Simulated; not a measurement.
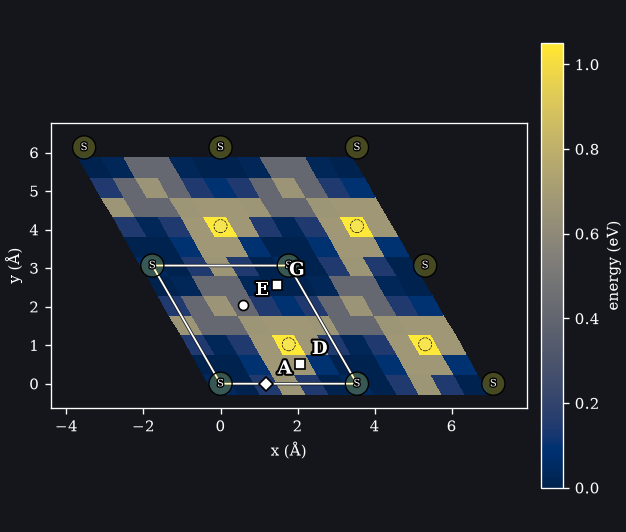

F on a two-dimensional sheet of PtS₂ of the 1T type (3 atoms of substrate and one adsorbate in a 1 × 1 cell). F is moved over the surface cell; relaxed at each place: the height of the adsorbate's atoms; substrate rigid; the origin of the map has the adsorbate above S2. Places are given modulo a cell vector. The map is drawn in real space over the plane of the surface. The grid has 6 × 6 points; 10 points were computed and 26 follow by symmetry. Energies are in eV, from the lowest grid point. Energies and slopes of some neighbouring points disagree (a jump in structure or state, or too coarse a mesh). The magnetic moment jumps between some neighbouring points. With one adsorbate in each 1 × 1 cell, its nearest image is 3.5 Å away, so neighbouring adsorbates interact. These are results of an electronic-structure code, DFT PBE+D3(BJ), scalar-relativistic, plane waves, PAW, not measurements. Settings: cutoff 420 eV, k-mesh 9×9×1, gaussian smearing 0.05 eV, spin-polarised.

Drawn: one coloured cell a grid point, labelled circles for the atoms of the top layer and small ones for the second layer, the outline of one cell of the 2 × 2 shown, lettered points.

Is A the lowest point of the computed grid?

No. A lies 0.15 eV above the lowest grid point, which is at (0/6, 1/6) of the cell vectors [nearest 1 S at 1.72 Å].

Rank the lettered points by energy, lowest first.

G (0.00 eV), A (0.15 eV), E (0.42 eV), D (0.67 eV).

Timing: the run behind this (4 atoms in its input) took 15 min on one thread of AMD EPYC 9R14 (Zen 4). Command: `dft run input.yaml --threads 1 --pin off --max-ram 3072MiB --backend cpu --events-out ev --progress --plain --runs-dir out`. The host was shared, and the program was a development build.
